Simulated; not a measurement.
**Band-structure calculation, with input and output: AlGa₂Sb₃**

- system: AlGa₂Sb₃ (I-4m2, 6 atoms in the cell)
- method: DFT PBE, scalar-relativistic, plane waves, PAW, no spin polarisation

The structure was made by a generator, so it may or may not be a known phase. Figures and captions count atoms from 1; the log counts them from 0 in places.

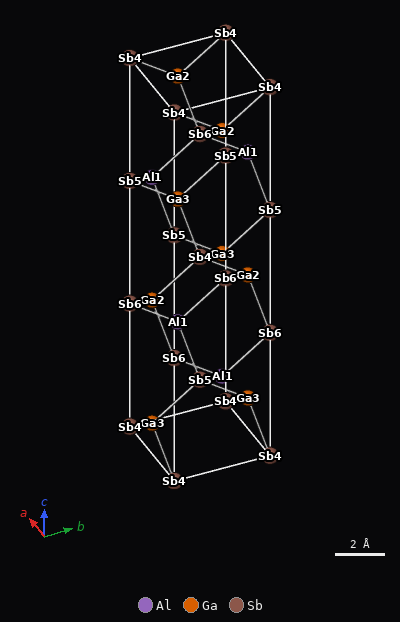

*The input geometry (ball-and-stick view of the cell 2 times as large as that of the calculation, set on its symmetry axes, seen at an oblique angle; atoms are numbered from 1 in the order of the input). An atom can appear more than once, as a periodic image.*

Near neighbours in the periodic cell (some may lie outside the picture): Al has 4 Sb at 2.69 Å; Ga has 4 Sb at 2.69 Å; Sb has 4 Ga at 2.69 Å; Sb has 2 Al at 2.69 Å and 2 Ga at 2.69 Å.

Results in brief

```tsv
quantity	value
outcome	converged
space group (tolerance 0.01 Å)	I-4m2 (119)
electrons treated	74
free energy	−27558.0045 eV
Fermi energy	6.745 eV
gap on the k-point mesh	0.16 eV
gap on the band path	0.16 eV
pressure	0.00 GPa
largest force (length of the vector)	0.001 eV/Å
hardware	4 threads of Intel Xeon (Granite Rapids), 32 GiB of memory available, shared host
wall time	70 s (CPU time 4.6 min)
peak memory	2 GiB
```

Input file
```yaml
crystal:
  lattice:
    - [-2.1986956, 2.1986956, 9.3238424]
    - [2.1986956, -2.1986956, 9.3238424]
    - [2.1986956, 2.1986956, -9.3238424]
  atoms:
    - { symbol: Al, position: [0.75, 0.25, 0.5] }
    - { symbol: Ga, position: [0.416892, 0.916892, 0.5] }
    - { symbol: Ga, position: [0.083108, 0.583108, 0.5] }
    - { symbol: Sb, position: [0.0, 0.0, 0.0] }
    - { symbol: Sb, position: [0.666572, 0.666572, 0.0] }
    - { symbol: Sb, position: [0.333428, 0.333428, 0.0] }
basis:
  ecutwfc: 420
kpoints:
  mp_grid: { grid: [12, 12, 12] }
  band_path:
    path:
      - [[0.0, 0.0, 0.0], [0.0, 0.0, 0.5], [0.25, 0.25, 0.25], [0.0, 0.5, 0.0], [0.0, 0.0, 0.0], [0.5, 0.5, -0.5], [0.2639021, 0.7360979, -0.2639021]]
      - [[-0.2639021, 0.2639021, 0.2639021], [0.0, 0.0, 0.0]]
      - [[0.0, 0.0, 0.5], [-0.0278042, 0.0278042, 0.5]]
      - [[0.5, 0.5, -0.0278042], [0.5, 0.5, -0.5]]
    npoints: 14
hamiltonian:
  xc: pbe
scf:
  occupations: { method: gaussian, width: 0.01 }
  n_extra_bands: 15
output:
  forces: true
  stress: true
  eigenvalues: true
  populations: true
  dos: { projected: true, de: 0.02, nscf_kmesh: { grid: [15, 15, 15] } }
  bader: true
  write_density: true
  write_potential: true
  elf: true
  volumetric_format: npy
```

Launch command:
```bash
dft run input.yaml --threads 4 --pin off --max-ram 8192MiB --backend cpu --events-out ev --progress --plain --runs-dir out
```

What the program printed
```
basis.fft_grid_basis auto: the FFT boxes are laid along the combinations [[1, -1, 0], [0, 1, 0], [1, 0, 1]] of the cell's own vectors, 6.219, 9.829 and 4.397 Å long. The dense box has 45×72×30 points. Along the cell's own vectors, as sized, it would have 72×72×72, 3.84 times as many. Of the 8 symmetry operations that the crystal satisfies within crystal.symmetry.tolerance (time reversal apart; of a slab, those that keep its plane) the dense box along the cell's own vectors carries 8, and the one as laid loses 7 of those. basis.fft_grid_basis: typed keeps the cell's own vectors: state it where this run's energies or levels are differenced outside the engine with another run's, or held beside a run that keeps those vectors. Those combinations have planes normal to reciprocal vector 3, as the cell's own vectors have. Each planar average written beside output.write_density, output.write_potential has a row for each plane of the box: 30. The volumetric files lie along those combinations, not along the cell's own vectors: a cube or XSF file states them, and fields.json those of NumPy files.
scf.n_extra_bands = 15 over 37 filled bands (N_el = 74.0): the run solves 52 bands
Engine: dft, x86_64-unknown-linux-gnu
Pseudopotentials: kind: paw
Pseudopotential: Al, paw, valence charge 3, recommended cutoff 420 eV (normal), Al.paw
Pseudopotential: Ga, paw, valence charge 13, recommended cutoff 420 eV (normal), Ga.paw
Pseudopotential: Sb, paw, valence charge 15, recommended cutoff 420 eV (normal), Sb.paw
Functional definition: PBE
  parameter kappa = 0.804
  parameter beta = 0.06672455060314922
  exchange = pbe_x(kappa = kappa, mu = beta*pi^2/3)
  correlation = pbe_c(beta = beta)
Crystal: 6 atoms, lattice volume = 180.296 Å³
Basis set: ecut = 420 eV, 3559 PW (Γ), FFT grids on a1−a2, a2, a1+a3, exchange–correlation on 90×144×60 points (8 copies of the dense FFT grid, shifted against one another)
Bands: 52, of which v1, the nominal top of the filled ones, is band 37 counted from 1 (36 counted from 0)
Symmetry: 8 space group operations
Space group: I-4m2 (ITA 119), of the structure as read, at distance tolerance 5.6e-5 Å
k-points: 163 of 1728 (time reversal used)
Non-local potential: Al, projectors of the file, l = 0: 2, l = 1: 2, l = 2: 1
Non-local potential: Ga, projectors of the file, l = 0: 2, l = 1: 2, l = 2: 3, l = 3: 1
Non-local potential: Sb, projectors of the file, l = 0: 2, l = 1: 2, l = 2: 2, l = 3: 2
PAW form: soft (Blöchl's): semilocal exchange-correlation on the pseudo side does not see the compensation charge
PAW one-centre angular grid: Al, 110 points (default); XC on 64 Gauss nodes
PAW one-centre angular grid: Ga, 590 points (default); XC on 64 Gauss nodes
PAW one-centre angular grid: Sb, 590 points (default); XC on 64 Gauss nodes
Initial density: superposition of atomic densities (neutral atoms: chi_scale 0, normalization atom), corrected by the library's trained network
Initial wavefunctions: pseudopotential atomic-orbital guess
Functional: x = pbe(κ = 0.804, μ = 0.2195149727645171), c = pbe(β = 0.06672455060314922)
SCF iter   1: F=—  HF=-27558.009137 eV  |F-HF|=—  |Δ(HF+E_count)|=         —  Δρ=1.46e-3  dr2=7.80e-3  ethr=1.77e-3  ⟨swp⟩=6.4  Hψ=34985  notcnv=0  defer=388
preconditioner: auto → Resta (q_TF=auto, 2.352 Å⁻¹)  ε∞=2.7  [insulator: Δε(μ)=0.159 eV  Ē_g=14.012 eV  σ=0.010 eV  W_gap=1.00  n_scr=42 (ndim 8)  ℏωp=18.3 eV  f_vac=0.073  D(μ)=0.00/eV (n_scr^D=0)  ε∞_Penn≈2.7]
SCF iter   2: F=—  HF=-27558.004487 eV  |F-HF|=—  |Δ(HF+E_count)|=   4.65e-3  Δρ=8.61e-4  dr2=2.72e-3  ethr=1.05e-5  ⟨swp⟩=2.4  Hψ=14625  notcnv=0  defer=1358
SCF iter   3: F=—  HF=-27558.004851 eV  |F-HF|=—  |Δ(HF+E_count)|=   3.64e-4  Δρ=6.73e-4  dr2=4.85e-4  ethr=3.67e-6  ⟨swp⟩=2.0  Hψ=11791  notcnv=0  defer=1358
SCF iter   4: F=—  HF=-27558.004451 eV  |F-HF|=—  |Δ(HF+E_count)|=   4.00e-4  Δρ=1.92e-4  dr2=9.32e-5  ethr=6.55e-7  ⟨swp⟩=2.0  Hψ=11773  notcnv=0  defer=1358
SCF iter   5: F=—  HF=-27558.004470 eV  |F-HF|=—  |Δ(HF+E_count)|=   1.85e-5  Δρ=7.32e-5  dr2=1.61e-5  ethr=1.26e-7  ⟨swp⟩=2.2  Hψ=13149  notcnv=0  defer=1358
SCF iter   6: F=—  HF=-27558.004491 eV  |F-HF|=—  |Δ(HF+E_count)|=   2.12e-5  Δρ=2.84e-5  dr2=1.49e-6  ethr=2.17e-8  ⟨swp⟩=2.0  Hψ=10704  notcnv=0  defer=1358
SCF iter   7: F=—  HF=-27558.004493 eV  |F-HF|=—  |Δ(HF+E_count)|=   1.94e-6  Δρ=1.24e-5  dr2=6.35e-7  ethr=2.02e-9  ⟨swp⟩=2.0  Hψ=13149  notcnv=0  defer=1358
SCF iter   8: F=-27558.004493 eV  HF=-27558.004493 eV  |F-HF|=3.92e-8  |Δ(HF+E_count)|=   3.34e-8  Δρ=2.45e-6  dr2=1.36e-8  ethr=1.35e-10  ⟨swp⟩=16.4  Hψ=66386  notcnv=0
SCF 1 converged in 8 iterations: F = -27558.004493 eV  dr2 = 1.36e-8
  greatest PAW one-centre occupation: 0.995 electrons in one spin orbital (limit 2), on the Sb atom at site 3 (counted from 0), in its partial waves of l = 2
```

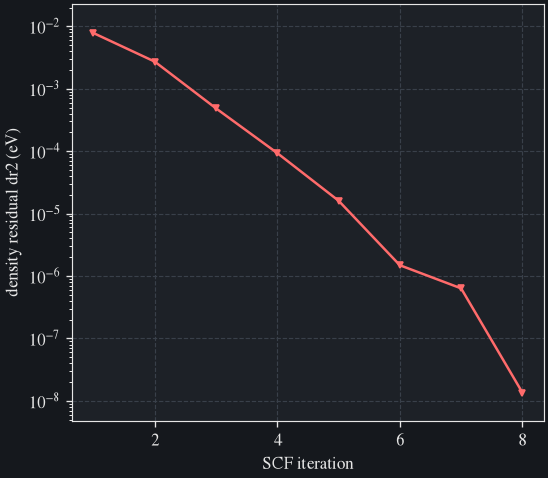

*Convergence of the self-consistent field: density residual dr2 against the SCF iteration.*

The residual falls at every step.

```
NSCF: frozen V_eff on 130 k-points
NSCF: frozen V_eff on 288 k-points
SCF converged after 8 iterations
Free energy (F): -27558.004493 eV
Harris-Foulkes:  -27558.004493 eV  (|F-HF|=3.92e-8)
Internal energy: -27558.004493 eV  (E = F + TS)
E sigma→0 (E₀):  -27558.004493 eV
Fermi energy:    6.745398 eV
--- Per-component energies (eV) ---
  E_band       = -768.852957
  E_kinetic    = 872.779335
  E_local      = -10434.336040  (includes V_loc(G=0)·N_el)
  E_nonlocal   = 1948.221358
  E_hartree    = 4795.135763
  E_xc         = -590.691422
  E_vxc        = -430.337925  (∫ρ·V_xc dr)
  E_paw        = -18174.222762  (= ΣΔE_a)
  E_vpaw       = -2315.447872  (= ΣTr[D̂ρ^β])
  E_aug_tail   = -0.000242  (compensation charges beyond the density's cutoff)
  E_ewald      = -5974.890482
  E_smearing   = -0.000000  (= −TS)
  E_closure    = -0.000000  (closes the sum)
  Σ components = -27558.004493   (vs F -27558.004493, Δ=0.00e0)
--- Forces (eV/Å), atoms counted from 1 ---
  atom   1  Al    -0.00000000    -0.00000000     0.00000000
  atom   2  Ga    -0.00000000    -0.00000000     0.00036766
  atom   3  Ga    -0.00000000     0.00000000    -0.00036766
  atom   4  Sb     0.00000000     0.00000000     0.00000000
  atom   5  Sb     0.00000000     0.00000000    -0.00074326
  atom   6  Sb     0.00000000     0.00000000     0.00074326
  max |Σ_I F_I| component: 2.52e-17 eV/Å
--- Stress (GPa, compression-positive) ---
       -0.000367      -0.000000       0.000000
       -0.000000      -0.000367       0.000000
        0.000000       0.000000      -0.003692
  P = ⅓ Tr σ = -0.0015 GPa (-0.015 kbar)
--- Band table (eV; the first three rows and the last of 163) ---
  k-point 0: bands = ["-21.9199", "-21.9158", "-21.9158", "-21.9029", "-21.9017", "-21.8208", "-21.8208", "-21.8206", "-21.8198", "-21.8001", "-21.8001", "-21.7947", "-21.7935", "-21.7904", "-21.7899", "-8.1862", "-8.1663", "-8.1515", "-8.1515", "-8.1406", "-8.1406", "-8.1220", "-8.1169", "-8.1137", "-8.1123", "-4.2853", "-3.0508", "-2.9011", "1.5343", "2.0423", "4.7080", "4.7080", "4.7687", "4.7687", "6.6514", "6.6639", "6.6639", "6.8265", "7.7020", "8.0342", "8.8333", "8.9134", "9.5566", "9.5566", "9.5605", "12.6256", "13.1464", "13.1464", "13.4356", "13.4356", "13.9827", "14.2971"]
  k-point 1: bands = ["-21.9195", "-21.9159", "-21.9159", "-21.9028", "-21.9018", "-21.8210", "-21.8207", "-21.8202", "-21.8195", "-21.8004", "-21.8001", "-21.7947", "-21.7937", "-21.7901", "-21.7897", "-8.1852", "-8.1653", "-8.1534", "-8.1509", "-8.1415", "-8.1412", "-8.1212", "-8.1167", "-8.1140", "-8.1128", "-4.1978", "-2.9951", "-2.8491", "1.4296", "1.9325", "4.4137", "4.4707", "4.7370", "4.8020", "5.4651", "6.3585", "6.3645", "7.9240", "8.1874", "8.5618", "9.1281", "9.2453", "9.3258", "9.9726", "9.9818", "12.0593", "12.1941", "13.0891", "13.1856", "13.3410", "13.8341", "14.7406"]
  k-point 2: bands = ["-21.9184", "-21.9161", "-21.9160", "-21.9024", "-21.9021", "-21.8214", "-21.8207", "-21.8192", "-21.8186", "-21.8010", "-21.7999", "-21.7949", "-21.7940", "-21.7895", "-21.7892", "-8.1833", "-8.1631", "-8.1581", "-8.1489", "-8.1431", "-8.1421", "-8.1194", "-8.1164", "-8.1149", "-8.1141", "-3.9395", "-2.8387", "-2.7051", "1.1617", "1.6551", "3.8820", "3.9099", "4.1917", "4.8760", "4.9167", "5.7689", "5.7716", "8.4300", "9.1809", "9.2790", "9.7017", "9.8177", "10.0029", "10.7915", "10.8850", "10.9271", "11.0320", "12.7794", "13.0519", "13.1856", "14.2566", "14.7953"]
  k-point 162: bands = ["-21.9199", "-21.9158", "-21.9158", "-21.9029", "-21.9017", "-21.8208", "-21.8208", "-21.8206", "-21.8198", "-21.8001", "-21.8001", "-21.7947", "-21.7935", "-21.7904", "-21.7899", "-8.1859", "-8.1666", "-8.1516", "-8.1516", "-8.1405", "-8.1405", "-8.1221", "-8.1167", "-8.1137", "-8.1123", "-4.0292", "-3.8325", "-2.1450", "0.4644", "3.8934", "4.3601", "4.3601", "4.4243", "5.7097", "5.7097", "5.8294", "5.8294", "7.7561", "7.9394", "8.3261", "8.7147", "9.3462", "9.4625", "10.8059", "10.8059", "11.0379", "11.0379", "12.8805", "12.9202", "14.2575", "14.3300", "14.7858"]
--- Löwdin populations: 6 sites ---
  site symbol       q [e]
     0     Al      2.9941
     1     Ga     13.2732
     2     Ga     13.2732
     3     Sb     14.6712
     4     Sb     14.8276
     5     Sb     14.8276
  spilling = 0.001799 (of n_electrons = 74.000000)
--- Bader charges: 6 sites ---
  site symbol  charge [e]  shift [e]
     0     Al      1.6227     0.0029
     1     Ga      0.3333     0.0005
     2     Ga      0.3333     0.0005
     3     Sb     -0.3214     0.0005
     4     Sb     -0.9840     0.0012
     5     Sb     -0.9840     0.0012
  estimated error of the sums over rays = 4.5e-4 e
```

File bader_charges.tsv
```
# site	symbol	x_ang	y_ang	z_ang	partial_charge_e	electrons	volume_ang3	relative_density_drop	shared_charge_e	partial_wave_shift_e
# quadrature_error_electrons = 4.5e-4
0	Al	0.0000	2.1987	4.6619	1.62273	11.37727	12.06	-	1.62273	0.00288
1	Ga	2.1987	0.0000	7.7741	0.33331	30.66669	22.10	-	0.33331	0.00047
2	Ga	2.1987	0.0000	1.5498	0.33331	30.66669	22.10	-	0.33331	0.00047
3	Sb	0.0000	0.0000	0.0000	-0.32135	51.32135	37.73	-	-0.32135	0.00048
4	Sb	0.0000	0.0000	12.4300	-0.98400	51.98400	43.15	-	-0.98400	0.00120
5	Sb	0.0000	0.0000	6.2177	-0.98401	51.98401	43.15	-	-0.98401	0.00120
```

File populations.tsv
```
# site	symbol	l	j	q
# orbitals = lowdin
# n_electrons = 74.000000
# spilling = 0.001799
0	Al	0_3S	-	1.031920
0	Al	1_3P	-	1.962204
1	Ga	0_4S	-	1.253229
1	Ga	1_4P	-	2.028692
1	Ga	2_3D	-	9.991266
2	Ga	0_4S	-	1.253229
2	Ga	1_4P	-	2.028692
2	Ga	2_3D	-	9.991266
3	Sb	0_5S	-	1.449443
3	Sb	1_5P	-	3.228891
3	Sb	2_4D	-	9.992867
4	Sb	0_5S	-	1.446219
4	Sb	1_5P	-	3.388930
4	Sb	2_4D	-	9.992457
5	Sb	0_5S	-	1.446219
5	Sb	1_5P	-	3.388930
5	Sb	2_4D	-	9.992457
```

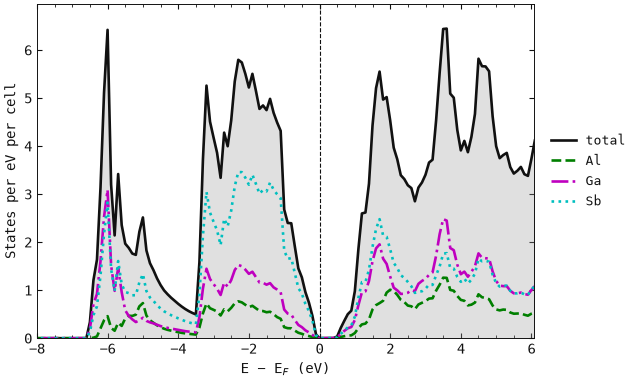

*Density of states (projected on Löwdin-orthogonalised atomic shells), with energies from the Fermi level.*

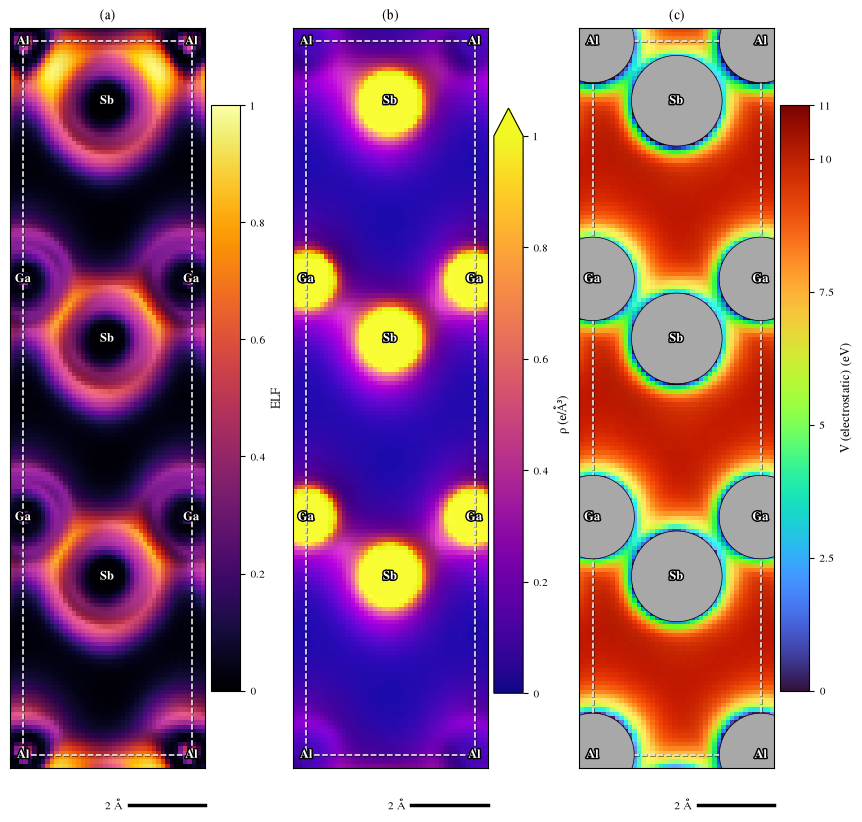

*(a) electron localisation function; (b) valence charge density (pseudo); (c) electrostatic potential energy of an electron on the (010) plane of the conventional cell. Grey discs, where drawn, cover atomic cores.*

Atoms in the plane: Al, Ga and Sb. Ga–Sb (2.69 Å): the density is about 0.39 e/Å³ at the midpoint; the ELF peaks at about 0.70 between the atoms. Al–Sb (2.69 Å): ρ at the midpoint is about 0.4 e/Å³; the ELF peaks at about 0.90 between the atoms, which marks a covalent bond. Away from the nuclei the density in this plane falls to 0.009 e/Å³ at its lowest. Outside the cores the potential energy rises away from the atoms and is highest about 2.7 Å from the nearest atoms; outside the discs it spans about 10 eV, and its zero is arbitrary. Core electrons are frozen (PAW), so the fields are smoothed inside the atomic spheres.

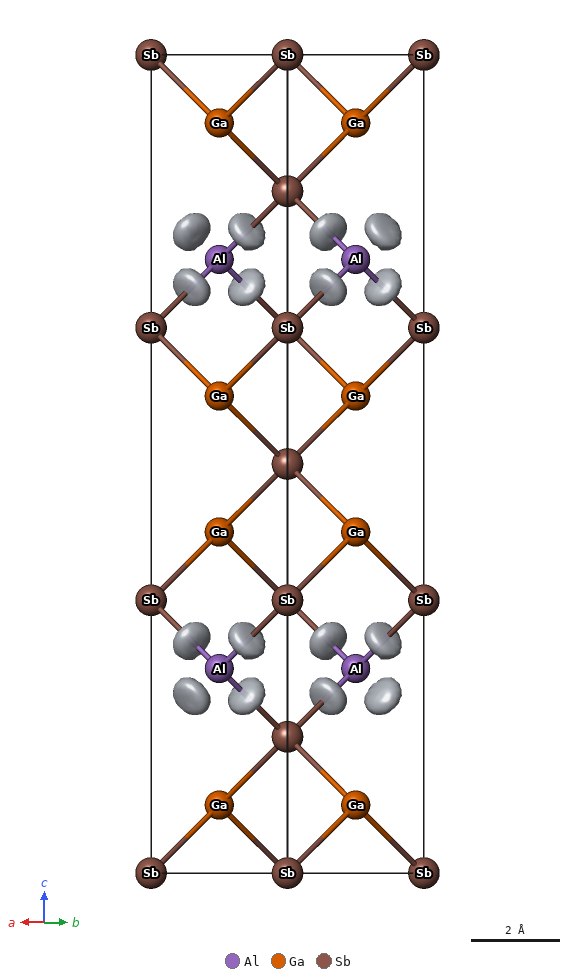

*Isosurface of the electron localisation function at 0.85 (grey), seen along [110]. Core shells and regions of very low density are left out. Sticks mark near contacts. The outline is the cell set on symmetry axes.*

Profiles from the grid: Ga–Sb (2.69 Å): the ELF peaks at about 0.70 between the atoms, which marks a covalent bond.
